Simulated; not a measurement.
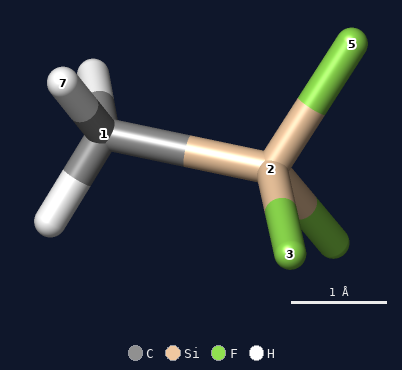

*The input geometry (stick view, seen at a tilt; atoms are numbered from 1 in the order of the input).*

# Geometry relaxation of CH₃F₃Si

System: CH₃F₃Si, SMILES C[Si](F)(F)F.
Method: B3LYP/6-31G*, RKS.

The geometry comes from this level: PBE0-D4/def2-TZVP. Figures and captions count atoms from 1; the log counts them from 0 in places.

**Input file**
```yaml
crystal:
  periodic: [false, false, false]
  atoms:
    - {symbol: C, position_ang: [-0.805300, -0.182700, 0.524000]}
    - {symbol: Si, position_ang: [0.702800, 0.141500, -0.456400]}
    - {symbol: F, position_ang: [1.973400, -0.547200, 0.179200]}
    - {symbol: F, position_ang: [0.569400, -0.403000, -1.932400]}
    - {symbol: F, position_ang: [1.014000, 1.686000, -0.557800]}
    - {symbol: H, position_ang: [-1.002200, -1.255200, 0.579500]}
    - {symbol: H, position_ang: [-0.690300, 0.199900, 1.540100]}
    - {symbol: H, position_ang: [-1.669800, 0.303700, 0.067900]}
basis:
  gaussian: {orbitals: "6-31G*"}
hamiltonian: {xc: {name: B3LYP}}
relax: {f_tol: 0.002}
output: {orbitals: {seedname: orbitals}}
```

Hardware: 1 thread of Intel Xeon (Sapphire Rapids), 64 GiB of memory available, shared host.

Command:
```bash
dft run job.yaml --threads 1 --pin off --max-ram 3480MiB --events-out events.jsonl --progress --plain --runs-dir runs
```

**Output**
```
The last accepted step is kept in runs//last_step.txt (removed where the run ends without a failure and the disk answers)
Functional definition: B3LYP
  name "B3LYP"
  parameter a0 = 0.2
  parameter ax = 0.72
  parameter ac = 0.81
  exchange = (1 - a0 - ax)*slater_x + ax*b88_x + a0*exact_x
  correlation = (1 - ac)*vwn_rpa_c + ac*lyp_c
842 factors; integrals over basis functions are off by at most 4.1e-4 eV
mean field evaluation 1: about -17113.2801 eV, gradient 6.1e1 eV
mean field evaluation 2: about -17109.8619 eV, gradient 7.7e1 eV
mean field evaluation 4: about -17119.7258 eV, gradient 1.5e0 eV
mean field evaluation 8: about -17119.7433 eV, gradient 2.2e-2 eV
mean field -17119.74327969 eV, -629.1389613500 hartree, gradient 2.5e-5 eV, S^2 0.000000; 0 other end points of the search recorded, 0 dependent functions left out
the calculation of the forces begins
reference -17119.74348526 eV, -629.1389689044 hartree; 25, 25 occupied and 60, 60 virtual orbitals, 842 factors
relax step   1: F+E_penalty+E_count = -17119.74327969 eV  Δ(F+E_penalty+E_count) = +0.000e0 eV  max|allowed force component| = 7.122e-1 eV/Å  Δτ_max = 0.0000 Å  (23 SCF iters, accepted)
these checks for a lower state are left out or cut short: starts, cluster_reference, orbital_swaps, neighbouring_geometries, increment
842 factors; integrals over basis functions are off by at most 4.2e-4 eV
mean field evaluation 16: about -17119.7478 eV, gradient 1.5e-3 eV
mean field -17119.76001887 eV, -629.1395765033 hartree, gradient 5.2e-5 eV, S^2 0.000000; 0 other end points of the search recorded, 0 dependent functions left out
the calculation of the forces begins
reference -17119.76022450 eV, -629.1395840602 hartree; 25, 25 occupied and 60, 60 virtual orbitals, 842 factors
relax step   2: F+E_penalty+E_count = -17119.76001887 eV  Δ(F+E_penalty+E_count) = -1.674e-2 eV  max|allowed force component| = 3.820e-1 eV/Å  Δτ_max = 0.0114 Å  (25 SCF iters, accepted)
these checks for a lower state are left out or cut short: starts, cluster_reference, orbital_swaps, neighbouring_geometries, increment
842 factors; integrals over basis functions are off by at most 4.2e-4 eV
mean field -17119.76611703 eV, -629.1398006067 hartree, gradient 5.3e-5 eV, S^2 0.000000; 0 other end points of the search recorded, 0 dependent functions left out
the calculation of the forces begins
reference -17119.76632272 eV, -629.1398081657 hartree; 25, 25 occupied and 60, 60 virtual orbitals, 842 factors
relax step   3: F+E_penalty+E_count = -17119.76611703 eV  Δ(F+E_penalty+E_count) = -6.098e-3 eV  max|allowed force component| = 4.819e-2 eV/Å  Δτ_max = 0.0106 Å  (25 SCF iters, accepted)
these checks for a lower state are left out or cut short: starts, cluster_reference, orbital_swaps, neighbouring_geometries, increment
842 factors; integrals over basis functions are off by at most 4.2e-4 eV
mean field -17119.76610517 eV, -629.1398001706 hartree, gradient 1.3e-5 eV, S^2 0.000000; 0 other end points of the search recorded, 0 dependent functions left out
the calculation of the forces begins
reference -17119.76631085 eV, -629.1398077294 hartree; 25, 25 occupied and 60, 60 virtual orbitals, 842 factors
relax step   4: F+E_penalty+E_count = -17119.76610517 eV  Δ(F+E_penalty+E_count) = +1.187e-5 eV  max|allowed force component| = 4.380e-2 eV/Å  Δτ_max = 0.0023 Å  (21 SCF iters, rejected (line search))
these checks for a lower state are left out or cut short: starts, cluster_reference, orbital_swaps, neighbouring_geometries, increment
842 factors; integrals over basis functions are off by at most 4.2e-4 eV
mean field evaluation 32: about -17119.7661 eV, gradient 7.7e-2 eV
mean field -17119.76615856 eV, -629.1398021329 hartree, gradient 4.3e-5 eV, S^2 0.000000; 0 other end points of the search recorded, 0 dependent functions left out
the calculation of the forces begins
reference -17119.76636425 eV, -629.1398096916 hartree; 25, 25 occupied and 60, 60 virtual orbitals, 842 factors
relax step   5: F+E_penalty+E_count = -17119.76615856 eV  Δ(F+E_penalty+E_count) = -4.153e-5 eV  max|allowed force component| = 1.581e-3 eV/Å  Δτ_max = 0.0012 Å  (18 SCF iters, accepted)
```

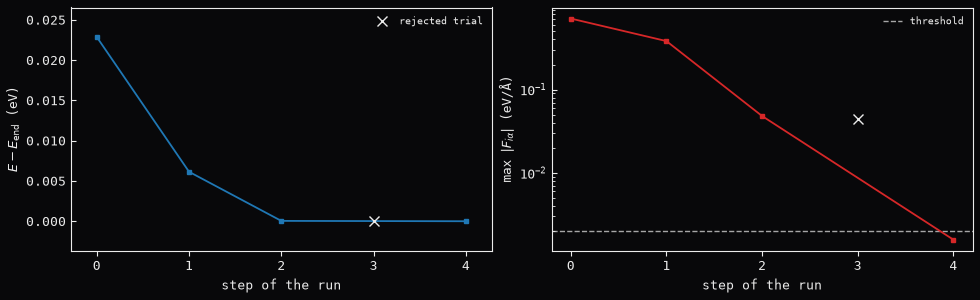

*Progress of the relaxation, step by step (the first geometry is step 0 here and step 1 in the log).*

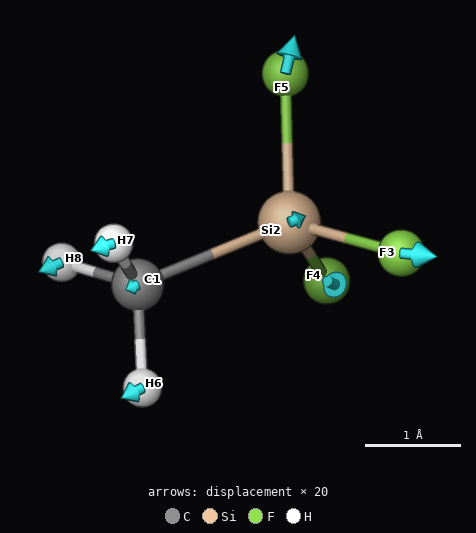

*The starting structure with the displacements as teal arrows, magnified 20 times (ball-and-stick view, seen at a tilt). The two geometries are laid on each other by the best rigid fit.*

The largest moves after the best rigid fit, 0.022 Å, are those of F3, F4 and F5. Largest moves by element: F 0.022 Å, H 0.014 Å, Si 0.010 Å, C 0.008 Å. Among the contacts that change: C1–Si2 1.828 → 1.846 Å, Si2–F3 1.579 → 1.596 Å. Over 4 geometry steps the energy falls by 0.023 eV. The largest force component goes from 0.71 to 0.0016 eV/Å. The line search rejected the trial step at point 3 (counted from 0) and went back. (Atoms are counted from 1 in the order of the input.)

```
842 factors; integrals over basis functions are off by at most 4.2e-4 eV
mean field -17119.76615856 eV, -629.1398021329 hartree, gradient 4.3e-5 eV, S^2 0.000000; 1 other end points of the search recorded, 0 dependent functions left out
the calculation of the forces begins
reference -17119.76636425 eV, -629.1398096916 hartree; 25, 25 occupied and 60, 60 virtual orbitals, 842 factors
Total energy: -17119.76636425 eV, -629.1398096916 hartree
Atom 0 at    -0.811564    -0.184062     0.528142 Å, force     0.001581     0.000350    -0.001049 eV/Å
Atom 1 at     0.711173     0.143280    -0.461882 Å, force    -0.000634    -0.000130     0.000410 eV/Å
Atom 2 at     1.993332    -0.554589     0.183137 Å, force     0.000137    -0.000401     0.000479 eV/Å
Atom 3 at     0.572759    -0.407892    -1.953210 Å, force    -0.000445    -0.000237    -0.000321 eV/Å
Atom 4 at     1.023030     1.705246    -0.561968 Å, force    -0.000243     0.000498     0.000232 eV/Å
Atom 5 at    -1.013168    -1.258554     0.587320 Å, force    -0.000113     0.000159     0.000156 eV/Å
Atom 6 at    -0.701710     0.198409     1.548105 Å, force    -0.000224    -0.000050    -0.000097 eV/Å
Atom 7 at    -1.681853     0.301162     0.074456 Å, force    -0.000059    -0.000189     0.000191 eV/Å
Dipole moment:    -0.405412    -0.087154     0.263586 e Å
```

**Trajectory as extended XYZ (Å, eV, eV/Å), 5 frames, from step=1 to step=5**
```
8
Properties=species:S:1:pos:R:3:forces:R:3 step=1 energy=-17119.74328
C    -0.8053   -0.1827    0.5240   -0.1321  -0.0301   0.0882
Si    0.7028    0.1415   -0.4564   -0.2500  -0.0560   0.1602
F     1.9734   -0.5472    0.1792    0.5623  -0.3254   0.3127
F     0.5694   -0.4030   -1.9324   -0.0888  -0.2577  -0.6659
F     1.0140    1.6860   -0.5578    0.1177   0.7122  -0.0294
H    -1.0022   -1.2552    0.5795   -0.0600  -0.0908   0.0332
H    -0.6903    0.1999    1.5401   -0.0369   0.0199   0.1068
H    -1.6698    0.3037    0.0679   -0.1122   0.0278  -0.0059
8
Properties=species:S:1:pos:R:3:forces:R:3 step=2 energy=-17119.76002
C    -0.8076   -0.1832    0.5255   -0.1002  -0.0221   0.0661
Si    0.7089    0.1428   -0.4604   -0.1797  -0.0398   0.1157
F     1.9843   -0.5501    0.1799    0.3019  -0.1745   0.1674
F     0.5728   -0.4050   -1.9431   -0.0473  -0.1380  -0.3572
F     1.0198    1.6952   -0.5610    0.0635   0.3820  -0.0160
H    -1.0101   -1.2567    0.5848   -0.0093  -0.0298   0.0040
H    -0.6985    0.1982    1.5451   -0.0010   0.0097   0.0300
H    -1.6777    0.3018    0.0732   -0.0278   0.0124  -0.0100
8
Properties=species:S:1:pos:R:3:forces:R:3 step=3 energy=-17119.76612
C    -0.8119   -0.1841    0.5284    0.0247   0.0054  -0.0162
Si    0.7121    0.1435   -0.4625   -0.0482  -0.0104   0.0314
F     1.9934   -0.5544    0.1830    0.0152  -0.0064   0.0046
F     0.5730   -0.4079   -1.9532    0.0012  -0.0048  -0.0163
F     1.0232    1.7052   -0.5622    0.0056   0.0159  -0.0026
H    -1.0136   -1.2586    0.5874    0.0006  -0.0007  -0.0003
H    -0.7020    0.1982    1.5484    0.0008   0.0005   0.0003
H    -1.6822    0.3012    0.0748    0.0000   0.0005  -0.0009
8
Properties=species:S:1:pos:R:3:forces:R:3 step=4 energy=-17119.76610 accepted=F
C    -0.8119   -0.1841    0.5283   -0.0145  -0.0034   0.0100
Si    0.7102    0.1431   -0.4612    0.0438   0.0098  -0.0291
F     1.9940   -0.5542    0.1820   -0.0128  -0.0015   0.0065
F     0.5739   -0.4072   -1.9533   -0.0107  -0.0017   0.0091
F     1.0241    1.7048   -0.5625   -0.0113  -0.0044   0.0074
H    -1.0136   -1.2587    0.5879    0.0016   0.0027  -0.0009
H    -0.7024    0.1985    1.5484    0.0009  -0.0006  -0.0031
H    -1.6824    0.3008    0.0746    0.0031  -0.0008   0.0001
8
Properties=species:S:1:pos:R:3:forces:R:3 step=5 energy=-17119.76616
C    -0.8116   -0.1841    0.5281    0.0016   0.0003  -0.0010
Si    0.7112    0.1433   -0.4619   -0.0006  -0.0001   0.0004
F     1.9933   -0.5546    0.1831    0.0001  -0.0004   0.0005
F     0.5728   -0.4079   -1.9532   -0.0004  -0.0002  -0.0003
F     1.0230    1.7052   -0.5620   -0.0002   0.0005   0.0002
H    -1.0132   -1.2586    0.5873   -0.0001   0.0002   0.0002
H    -0.7017    0.1984    1.5481   -0.0002  -0.0001  -0.0001
H    -1.6819    0.3012    0.0745   -0.0001  -0.0002   0.0002
```

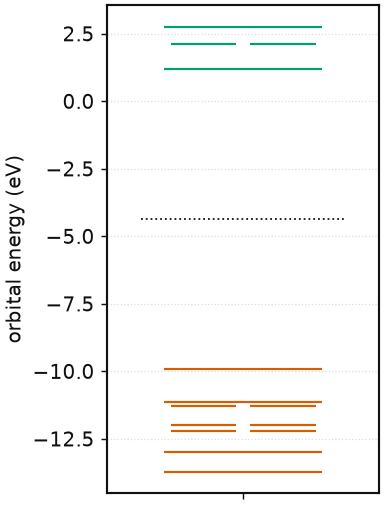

*Orbital energies near the frontier; the dotted line parts filled from empty levels, and levels within 0.02 eV of each other stand side by side.*

Highest filled −9.93 eV, lowest empty 1.20 eV, 11.13 eV apart.

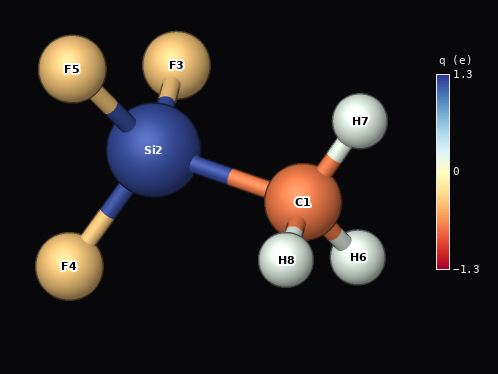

*Mulliken charges, as the colour of each atom (ball-and-stick view, seen at a tilt; atoms are numbered from 1 in the order of the input).*

By element: C −0.71, Si +1.20, F −0.36 and H +0.20 e.

**Summary**

```csv
quantity,value
outcome,converged
total energy,−629.139810 hartree
basis functions,85
largest force,0.002 eV/Å
SCF solution under orbital rotations,stable
HOMO,−9.93 eV
LUMO,1.20 eV
dipole moment,2.36 D
wall time,18 s
peak memory,0.18 GiB
```
